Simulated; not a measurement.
**Single-point calculation, with input and output: LuBrO**

The run: single-point calculation of LuBrO (P4/nmm, 6 atoms in the cell). Method and program: DFT, r2SCAN, plane waves, PAW, no spin polarisation.

The structure was built on a prototype by a generator; it need not be a known phase.

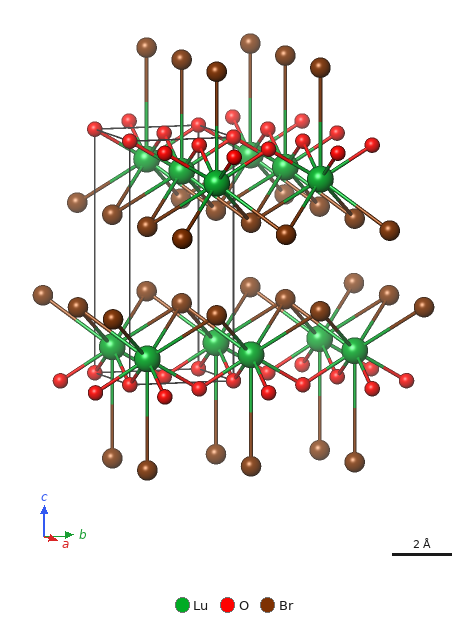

**Figure 1.** The input geometry (ball-and-stick view of the cell of the calculation, repeated 2 × 2 × 1, seen slightly off an axis; bonded neighbours outside the cell are drawn too).

Input:
```yaml
crystal:
  lattice:
    - [3.752207364, 0.0, 0.0]
    - [0.0, 3.752207364, 0.0]
    - [0.0, 0.0, 8.4092545341]
  atoms:
    - { symbol: Lu, position: [0.5, 0.0, 0.131366391] }
    - { symbol: Lu, position: [0.0, 0.5, 0.868633609] }
    - { symbol: O, position: [0.0, 0.0, 0.0] }
    - { symbol: O, position: [0.5, 0.5, 0.0] }
    - { symbol: Br, position: [0.5, 0.0, 0.6736715525] }
    - { symbol: Br, position: [0.0, 0.5, 0.3263284475] }
basis:
  ecutwfc: 500
  ecutrho_ratio: 4
kpoints:
  mp_grid: { grid: [8, 8, 4], shift: [0.5, 0.5, 0.5] }
hamiltonian:
  xc: r2scan
scf:
  occupations: { method: gaussian, width: 0.05 }
  algorithm: direct_min
output:
  forces: true
  stress: true
  write_density: true
  write_potential: true
  elf: true
  volumetric_format: npy
```

Hardware: 8 threads of Arm Neoverse V2, 24 GiB of memory available, shared host.

Launched with:
```bash
dft run input.yaml --threads 8 --pin off --max-ram 15360MiB --backend cpu --events-out ev --progress --plain --runs-dir out
```

What the program printed:
```
Engine: dft, aarch64-unknown-linux-gnu
Pseudopotentials: kind: paw
Pseudopotential: Lu, paw, valence charge 25, recommended cutoff 500 eV (meta_gga), Lu.paw
Pseudopotential: O, paw, valence charge 6, recommended cutoff 500 eV (meta_gga), O.paw
Pseudopotential: Br, paw, valence charge 7, recommended cutoff 500 eV (meta_gga), Br.paw
Functional definition: r2SCAN
  parameter k0 = 0.174
  parameter k1 = 0.065
  parameter a1 = 4.9479
  exchange = r2scan_x(k0 = k0, k1 = k1, a1 = a1)
  correlation = r2scan_c
Crystal: 6 atoms, lattice volume = 118.394 Å³
Basis set: ecut = 500 eV, 3047 PW (Γ), exchange–correlation on 120×120×256 points (64 copies of the dense FFT grid, shifted against one another)
Bands: 46, of which v1, the nominal top of the filled ones, is band 38 counted from 1 (37 counted from 0)
Symmetry: 16 space group operations
Space group: P4/nmm (ITA 129), of the structure as read, at distance tolerance 4.9e-5 Å
k-points: 20 of 256
Non-local potential: Lu, projectors of the file, l = 0: 3, l = 1: 2, l = 2: 2, l = 3: 3
Non-local potential: O, projectors of the file, l = 0: 2, l = 1: 2, l = 2: 1
Non-local potential: Br, projectors of the file, l = 0: 2, l = 1: 2, l = 2: 2
PAW form: soft (Blöchl's): semilocal exchange-correlation on the pseudo side does not see the compensation charge
PAW frozen core: Lu, regenerated for the run's functional (the file was generated under x = pbe(κ = 0.804, μ = 0.2195149727645171), c = pbe(β = 0.06672455060314922))
PAW frozen core: O, regenerated for the run's functional (the file was generated under x = pbe(κ = 0.804, μ = 0.2195149727645171), c = pbe(β = 0.06672455060314922))
PAW frozen core: Br, regenerated for the run's functional (the file was generated under x = pbe(κ = 0.804, μ = 0.2195149727645171), c = pbe(β = 0.06672455060314922))
PAW one-centre angular grid: Lu, 974 points (default); XC on 160 Gauss nodes
PAW one-centre angular grid: O, 302 points (default); XC on 160 Gauss nodes
PAW one-centre angular grid: Br, 302 points (default); XC on 160 Gauss nodes
Initial density: superposition of atomic densities (neutral atoms: chi_scale 0, normalization atom), corrected by the library's trained network
Initial wavefunctions: pseudopotential atomic-orbital guess
Functional: x = r2scan, c = r2scan; τ floored in thin density (d = 2e-4 eV/Å³)
SCF iter   1: F=—  HF=-36223.883700 eV  |F-HF|=—  |Δ(HF+E_count)|=         —  Δρ=7.93e-3  dr2=5.71e-2  dr2_τ=1.89e-1  ethr=1.77e-3  ⟨swp⟩=7.6  Hψ=4067  notcnv=0
preconditioner: auto → Resta (q_TF=auto, 2.534 Å⁻¹)  ε∞=4.8  [insulator: Δε(μ)=5.186 eV  Ē_g=14.818 eV  σ=0.050 eV  W_gap=1.00  n_scr=38 (ndim 8)  ℏωp=29.0 eV  f_vac=0.103  D(μ)=0.00/eV (n_scr^D=0)  ε∞_Penn≈4.8]
SCF iter   2: F=—  HF=-36224.164339 eV  |F-HF|=—  |Δ(HF+E_count)|=   2.81e-1  Δρ=1.26e-2  dr2=1.18e-1  dr2_τ=1.72e-2  ethr=7.51e-5  ⟨swp⟩=6.9  Hψ=3616  notcnv=0  defer=13
SCF iter   3: F=—  HF=-36223.960864 eV  |F-HF|=—  |Δ(HF+E_count)|=   2.03e-1  Δρ=2.54e-3  dr2=6.89e-3  dr2_τ=5.23e-4  ethr=7.51e-5  ⟨swp⟩=5.9  Hψ=2527  notcnv=0  defer=8
iter 4 solved again at ethr=1.17e-7 eV; its pass at ethr=9.06e-6 eV (dr2=8.89e-5 eV) is discarded
SCF iter   4: F=—  HF=-36223.958672 eV  |F-HF|=—  |Δ(HF+E_count)|=   2.19e-3  Δρ=3.45e-4  dr2=1.39e-4  dr2_τ=1.01e-5  ethr=1.17e-7  ⟨swp⟩=5.0  Hψ=5252  notcnv=0  defer=1
eigensolver tolerance schedule calibrated: the retry pair's looser diagonalisation under-reported the residual by θ = 0.36 (0.19/decade); ethr = c·dr2/N_el runs at the constant in force after the calibration composes with the one it found (an armed cap, an earlier calibration), c = 2.7e-2
SCF iter   5: F=—  HF=-36223.958638 eV  |F-HF|=—  |Δ(HF+E_count)|=   3.39e-5  Δρ=8.94e-5  dr2=7.21e-6  dr2_τ=6.81e-7  ethr=5.01e-8  ⟨swp⟩=4.0  Hψ=2738  notcnv=0
SCF iter   6: F=—  HF=-36223.958632 eV  |F-HF|=—  |Δ(HF+E_count)|=   6.56e-6  Δρ=2.11e-5  dr2=5.40e-7  dr2_τ=5.48e-8  ethr=2.59e-9  ⟨swp⟩=4.0  Hψ=2861  notcnv=0
SCF iter   7: F=-36223.958632 eV  HF=-36223.958632 eV  |F-HF|=2.11e-8  |Δ(HF+E_count)|=   1.93e-7  Δρ=3.66e-6  dr2=1.60e-8  dr2_τ=8.72e-10  ethr=1.94e-10  ⟨swp⟩=4.0  Hψ=2392  notcnv=0
SCF 1 converged in 7 iterations: F = -36223.958632 eV  dr2 = 1.60e-8
  Residual-converged pass: ⟨swp⟩=7.2  Hψ=5294  notcnv=0  max |occ|·‖R‖ = 9.8e-9 eV (tolerance 1.0e-8 eV)  dr2=1.79e-8  dr2_τ=1.07e-9  dr2_onsite=1.37e-8  max |Δocc| = 0.0e0
  greatest PAW one-centre occupation: 0.996 electrons in one spin orbital (limit 2), on the Lu atom at site 1 (counted from 0), in its partial waves of l = 0
SCF converged after 7 iterations
Stability not checked: this state was not tested for a lower state beside it, because a direct minimisation reached the state, and no test of it is asked (direct_minimisation; see scf.lower_state_search)
Free energy (F): -36223.958632 eV
Harris-Foulkes:  -36223.958632 eV  (|F-HF|=2.11e-8)
Internal energy: -36223.958632 eV  (E = F + TS)
E sigma→0 (E₀):  -36223.958632 eV
Fermi energy:    10.255532 eV
--- Per-component energies (eV) ---
  E_band       = -171.923228
  E_kinetic    = 1464.935302
  E_local      = -21716.204909  (includes V_loc(G=0)·N_el)
  E_nonlocal   = 1376.336741
  E_hartree    = 9522.938331
  E_xc         = -1082.358216
  E_vxc        = -1030.965596  (∫ρ·V_xc dr)
  E_paw        = -19627.674809  (= ΣΔE_a)
  E_vpaw       = 631.371950  (= ΣTr[D̂ρ^β])
  E_aug_tail   = 0.001997  (compensation charges beyond the density's cutoff)
  E_vtau       = 56.729836  (kinetic-family band-sum trace: ∫τ·v_τ [+ j·A + Jᵃ·Aᵃ] dr)
  E_ewald      = -6162.907845
  E_core_change = 0.974777  (= ΣΔE_core)
  E_smearing   = -0.000000  (= −TS)
  E_closure    = -0.000000  (closes the sum)
  Σ components = -36223.958632   (vs F -36223.958632, Δ=0.00e0)
--- Forces (eV/Å), atoms counted from 1 ---
  atom   1  Lu     0.00000000     0.00000000     0.01097690
  atom   2  Lu     0.00000000     0.00000000    -0.01097690
  atom   3  O      0.00000000     0.00000000     0.00000000
  atom   4  O      0.00000000     0.00000000    -0.00000000
  atom   5  Br     0.00000000     0.00000000    -0.00550571
  atom   6  Br     0.00000000     0.00000000     0.00550571
  max |Σ_I F_I| component: 8.67e-19 eV/Å
--- Stress (GPa, compression-positive) ---
        0.512811       0.000000       0.000000
        0.000000       0.512811       0.000000
        0.000000       0.000000       0.709660
  P = ⅓ Tr σ = 0.5784 GPa (5.784 kbar)
--- Band table (eV; the first three rows and the last of 20) ---
  k-point 0: bands = ["-47.5140", "-47.4879", "-18.0922", "-17.6442", "-17.6327", "-17.5701", "-17.4600", "-17.4505", "-9.8914", "-9.4359", "-6.1888", "-6.0073", "3.5649", "4.1468", "4.2214", "4.6804", "5.0805", "5.1671", "5.2592", "5.4113", "5.4196", "5.4450", "5.4489", "5.4669", "5.4726", "5.4758", "5.4843", "5.5283", "5.5411", "5.6098", "5.8417", "6.7212", "6.7466", "6.9198", "6.9281", "7.3962", "7.6276", "7.7051", "12.8060", "13.1036", "14.0514", "14.1239", "14.9518", "15.6158", "15.9748", "16.4729"]
  k-point 1: bands = ["-47.5140", "-47.4879", "-18.0921", "-17.6443", "-17.6327", "-17.5702", "-17.4599", "-17.4505", "-9.8904", "-9.4359", "-6.2361", "-5.9583", "3.4436", "4.1454", "4.2217", "4.6794", "5.1147", "5.1648", "5.3314", "5.3881", "5.4193", "5.4432", "5.4496", "5.4624", "5.4741", "5.4758", "5.4846", "5.5218", "5.5443", "5.6067", "6.2805", "6.6200", "6.6566", "6.9083", "7.1027", "7.2055", "7.5327", "7.5504", "12.9728", "13.2791", "14.1175", "14.1351", "15.1431", "15.6174", "15.7519", "15.8442"]
  k-point 2: bands = ["-47.5108", "-47.4887", "-18.0899", "-17.7528", "-17.6235", "-17.5493", "-17.5074", "-17.4603", "-9.7561", "-9.3719", "-6.1218", "-5.9551", "3.7469", "4.1469", "4.3630", "4.6165", "4.9991", "5.1783", "5.3186", "5.3894", "5.4095", "5.4401", "5.4490", "5.4545", "5.4613", "5.4771", "5.4838", "5.5460", "5.5791", "5.6343", "5.8386", "6.3435", "6.5343", "6.5951", "6.9598", "7.1066", "7.5611", "7.5816", "13.3883", "13.7127", "14.3458", "14.5354", "14.7926", "15.5259", "15.8934", "16.0273"]
  k-point 19: bands = ["-47.4932", "-47.4922", "-18.1018", "-18.0861", "-17.7146", "-17.7038", "-17.5440", "-17.5430", "-9.0324", "-9.0139", "-5.7001", "-5.6910", "3.3974", "3.4829", "4.8420", "4.8710", "5.0945", "5.1172", "5.1553", "5.1807", "5.3597", "5.3802", "5.4246", "5.4364", "5.4512", "5.4649", "5.4659", "5.4940", "5.5045", "5.5115", "5.5823", "5.6040", "6.6305", "6.6940", "6.9943", "7.0102", "7.0631", "7.2262", "13.1858", "13.2005", "14.6774", "14.7342", "14.8775", "15.0671", "15.4723", "15.5398"]
```

File rho_z.tsv:
```
# z_ang	rho[e/angstrom^3]
# format = dft-planar-average/11
# lattice	3.752207364	0.000000000	0.000000000
# lattice	0.000000000	3.752207364	0.000000000
# lattice	0.000000000	0.000000000	8.409254534
# sites	6
# site	71	1.876103682	0.000000000	1.104693419
# site	71	0.000000000	1.876103682	7.304561115
# site	8	0.000000000	0.000000000	0.000000000
# site	8	1.876103682	1.876103682	0.000000000
# site	35	1.876103682	0.000000000	5.665075557
# site	35	0.000000000	1.876103682	2.744178977
0.000000	1.085518e0
0.131395	1.038589e0
0.262789	9.232881e-1
0.394184	8.143618e-1
0.525578	8.122927e-1
0.656973	9.898861e-1
0.788368	1.338771e0
0.919762	1.745951e0
1.051157	2.012895e0
1.182551	1.972059e0
1.313946	1.632494e0
1.445341	1.166812e0
1.576735	7.566978e-1
1.708130	4.842079e-1
1.839524	3.436390e-1
1.970919	2.945841e-1
2.102314	2.941702e-1
2.233708	3.080317e-1
2.365103	3.171807e-1
2.496497	3.171085e-1
2.627892	3.114205e-1
2.759287	3.049686e-1
2.890681	2.995152e-1
3.022076	2.925062e-1
3.153470	2.773713e-1
3.284865	2.481761e-1
3.416260	2.058418e-1
3.547654	1.587959e-1
3.679049	1.165261e-1
3.810443	8.426070e-2
3.941838	6.263040e-2
4.073233	5.045782e-2
4.204627	4.652594e-2
4.336022	5.045782e-2
4.467416	6.263040e-2
4.598811	8.426070e-2
4.730206	1.165261e-1
4.861600	1.587959e-1
4.992995	2.058418e-1
5.124389	2.481761e-1
5.255784	2.773713e-1
5.387179	2.925062e-1
5.518573	2.995152e-1
5.649968	3.049686e-1
5.781362	3.114205e-1
5.912757	3.171085e-1
6.044152	3.171807e-1
6.175546	3.080317e-1
6.306941	2.941702e-1
6.438336	2.945841e-1
6.569730	3.436390e-1
6.701125	4.842079e-1
6.832519	7.566978e-1
6.963914	1.166812e0
7.095309	1.632494e0
7.226703	1.972059e0
7.358098	2.012895e0
7.489492	1.745951e0
7.620887	1.338771e0
7.752282	9.898861e-1
7.883676	8.122927e-1
8.015071	8.143618e-1
8.146465	9.232881e-1
8.277860	1.038589e0
```

File v_z.tsv:
```
# z_ang	v_es[eV]	v_tot[eV]
# format = dft-planar-average/11
# xc	r2scan
# density_cutoff_ev	2000
# datasets	Lu=:simpson_from_first_knot:soft:shift=0	O=:simpson_from_first_knot:soft:shift=0	Br=:simpson_from_first_knot:soft:shift=0
# lattice	3.752207364	0.000000000	0.000000000
# lattice	0.000000000	3.752207364	0.000000000
# lattice	0.000000000	0.000000000	8.409254534
# sites	6
# site	71	1.876103682	0.000000000	1.104693419
# site	71	0.000000000	1.876103682	7.304561115
# site	8	0.000000000	0.000000000	0.000000000
# site	8	1.876103682	1.876103682	0.000000000
# site	35	1.876103682	0.000000000	5.665075557
# site	35	0.000000000	1.876103682	2.744178977
0.000000	8.963698e-1	-1.297523e1
0.131395	1.081204e0	-1.275705e1
0.262789	1.445054e0	-1.235425e1
0.394184	1.717191e0	-1.187186e1
0.525578	1.857707e0	-1.131935e1
0.656973	1.701690e0	-1.109482e1
0.788368	6.263253e-1	-1.174280e1
0.919762	-6.606521e-1	-1.268097e1
1.051157	-1.366990e0	-1.305696e1
1.182551	-1.392658e0	-1.274777e1
1.313946	-6.930374e-1	-1.183826e1
1.445341	5.728278e-1	-1.046163e1
1.576735	2.175238e0	-8.633701e0
1.708130	3.843871e0	-6.674171e0
1.839524	5.216807e0	-5.141550e0
1.970919	5.722317e0	-4.492353e0
2.102314	5.156796e0	-5.077084e0
2.233708	3.932740e0	-6.532908e0
2.365103	2.685793e0	-8.224274e0
2.496497	1.782110e0	-9.596729e0
2.627892	1.372104e0	-1.031392e1
2.759287	1.509476e0	-1.016287e1
2.890681	2.225473e0	-9.071462e0
3.022076	3.521320e0	-7.091224e0
3.153470	5.367643e0	-4.464007e0
3.284865	7.622083e0	-1.464180e0
3.416260	9.948882e0	1.548672e0
3.547654	1.186622e1	4.151015e0
3.679049	1.307759e1	6.052957e0
3.810443	1.373186e1	7.356266e0
3.941838	1.414087e1	8.374830e0
4.073233	1.437470e1	8.991967e0
4.204627	1.444843e1	9.203682e0
4.336022	1.437470e1	8.991967e0
4.467416	1.414087e1	8.374830e0
4.598811	1.373186e1	7.356266e0
4.730206	1.307759e1	6.052957e0
4.861600	1.186622e1	4.151015e0
4.992995	9.948882e0	1.548672e0
5.124389	7.622083e0	-1.464180e0
5.255784	5.367643e0	-4.464007e0
5.387179	3.521320e0	-7.091224e0
5.518573	2.225473e0	-9.071462e0
5.649968	1.509476e0	-1.016287e1
5.781362	1.372104e0	-1.031392e1
5.912757	1.782110e0	-9.596729e0
6.044152	2.685793e0	-8.224274e0
6.175546	3.932740e0	-6.532908e0
6.306941	5.156796e0	-5.077084e0
6.438336	5.722317e0	-4.492353e0
6.569730	5.216807e0	-5.141550e0
6.701125	3.843871e0	-6.674171e0
6.832519	2.175238e0	-8.633701e0
6.963914	5.728278e-1	-1.046163e1
7.095309	-6.930374e-1	-1.183826e1
7.226703	-1.392658e0	-1.274777e1
7.358098	-1.366990e0	-1.305696e1
7.489492	-6.606521e-1	-1.268097e1
7.620887	6.263253e-1	-1.174280e1
7.752282	1.701690e0	-1.109482e1
7.883676	1.857707e0	-1.131935e1
8.015071	1.717191e0	-1.187186e1
8.146465	1.445054e0	-1.235425e1
8.277860	1.081204e0	-1.275705e1
```

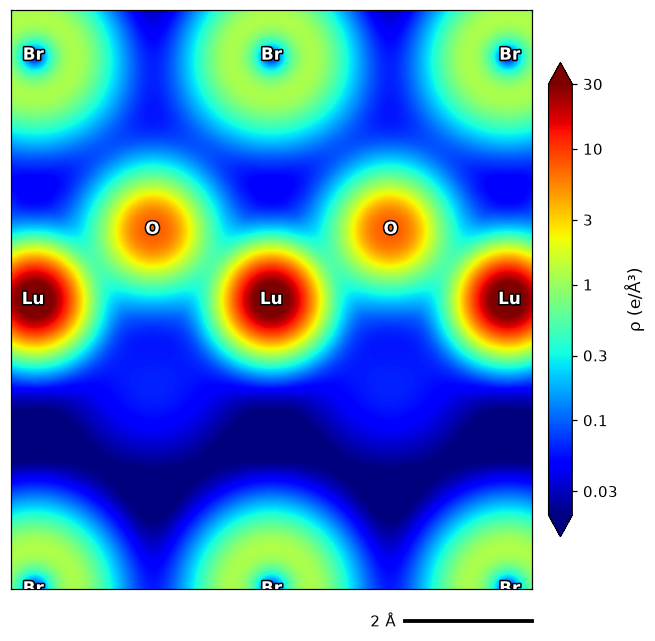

**Figure 2.** Valence pseudo-density on the (010) plane of the conventional cell. The plane passes through Lu, O and Br nuclei. Lu–O (2.18 Å): ρ is about 0.54 e/Å³ halfway. Away from the nuclei the density in this plane falls to 0.01 e/Å³ at its lowest. In a PAW calculation such maps are meaningful between the atoms, not at the nuclei.

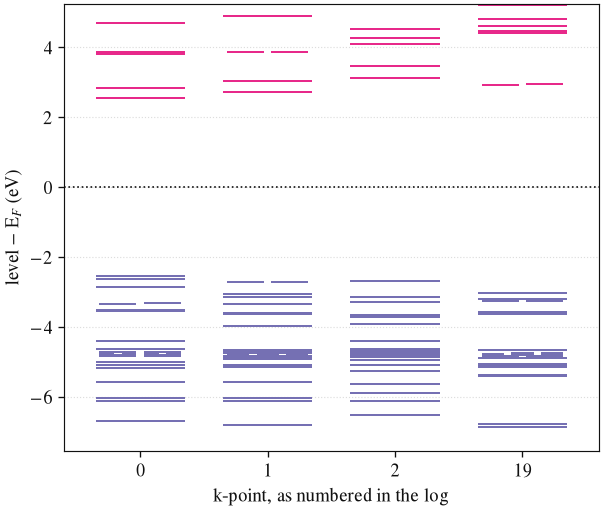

**Figure 3.** Kohn–Sham levels near the Fermi level (dotted) at the few k-points that the log prints; levels within 0.02 eV of each other stand side by side. Among these points the highest filled and lowest empty levels are 5.10 eV apart, which is the gap on the mesh.

Key numbers:

```json
{"quantity": "outcome", "value": "converged"}
{"quantity": "space group (tolerance 0.01 Å)", "value": "P4/nmm (129)"}
{"quantity": "electrons treated", "value": "76"}
{"quantity": "free energy", "value": "−36223.9586 eV"}
{"quantity": "Fermi energy", "value": "10.256 eV"}
{"quantity": "gap on the k-point mesh", "value": "5.10 eV"}
{"quantity": "pressure", "value": "0.58 GPa"}
{"quantity": "largest force (length of the vector)", "value": "0.011 eV/Å"}
{"quantity": "wall time", "value": "7.5 s (CPU time 56 s)"}
{"quantity": "peak memory", "value": "1 GiB"}
```

Settings chosen away from the usual ones: kpoints.mp_grid.shift = [0.5, 0.5, 0.5], scf.algorithm = "direct_min".
